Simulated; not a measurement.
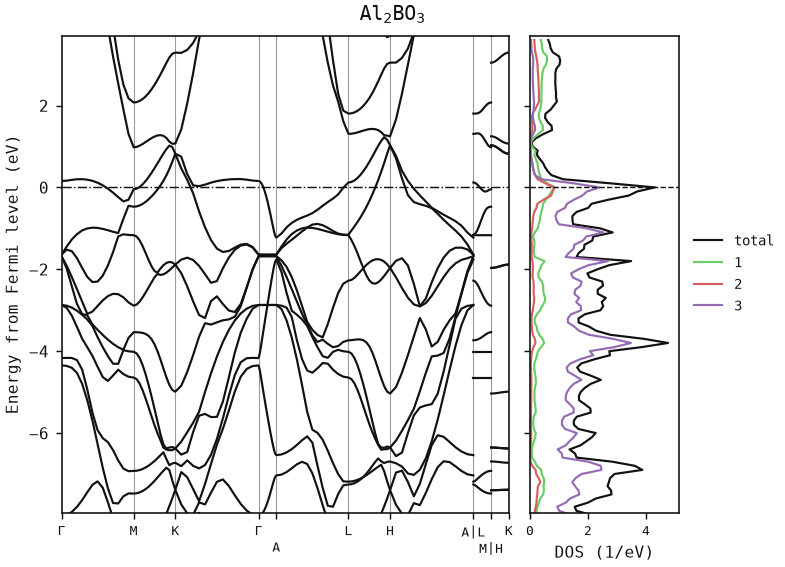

Band structure and density of states. Energies are counted from the Fermi level. The partial curves are projected on Löwdin-orthogonalised atomic shells.

The material is Al2BO3, space group P-3m1, 6 atoms in the cell.

Computed with an electronic-structure code: DFT PBE, scalar-relativistic, plane waves, PAW, no spin polarisation, 18×18×4 k mesh, 420 eV cutoff.

Assign each number in the legend. The candidates: Al 3p, Al 3s, O 2p.

Answer. 1 is Al 3p; 2 is Al 3s; 3 is O 2p.

Is there a gap at the Fermi level?

Answer. A metal: 2 bands cross the Fermi level along this path.

The structure is an invented one, so it need not be a known or stable phase. The electron count is odd and the run has no spin polarisation, so a magnetic state may lie lower.

The PBE single point behind this (6 atoms in its input) took 75 s (wall time) on one thread of Arm Neoverse V1, with a peak memory of 0.47 GiB. The host was shared with other jobs. The program was a development build.
